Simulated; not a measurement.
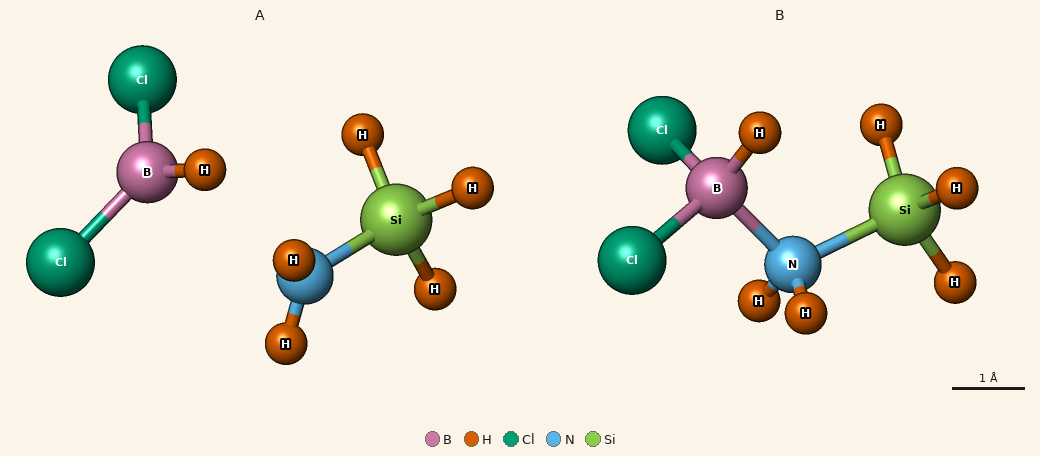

Two geometries of BSiNH6Cl2, drawn at one scale. One is the start of a relaxation, the other its converged end. A ball-and-stick model, seen at a tilt.

Level of theory: RKS B3LYP-D4/6-31G*. (no spin polarisation; force threshold 0.03 eV/Å; at most 50 steps)

### Which one is relaxed?

Structure B is the relaxed one. The run was meant to prepare an end point of a later path (reaction) calculation, from a guessed geometry; whether the relaxed structure still is that end point isn't judged here. An H atom moves most after the best rigid fit: 1.10 Å. Largest moves by element: H 1.10 Å, Cl 1.07 Å, B 0.75 Å, N 0.49 Å, Si 0.31 Å. Some distances before and after: B–N 2.742 → 1.639 Å, B–Si 3.894 → 2.910 Å, B–Cl 1.755 → 1.858 Å, N–Si 1.746 → 1.838 Å. New bonds form, among them: B–N (2.74 → 1.64 Å). Among the angles between lasting bonds that change: Si–N–H 120.1° → 110.3°, H–N–Si 120.9° → 112.6°, H–B–Cl 119.9° → 112.3°. Over 13 geometry steps the energy falls by 23.7 kcal/mol. Largest force component: 1 eV/Å at the start, 0.024 eV/Å at the end.

Cost: the B3LYP-D4/6-31G* relaxation behind this (11 atoms in its input) needed 29 s (wall time) on 2 threads of Intel Xeon 6975P-C (Granite Rapids), with a peak memory of 0.25 GiB. The host was shared, so the time is rough. The program was a development build.
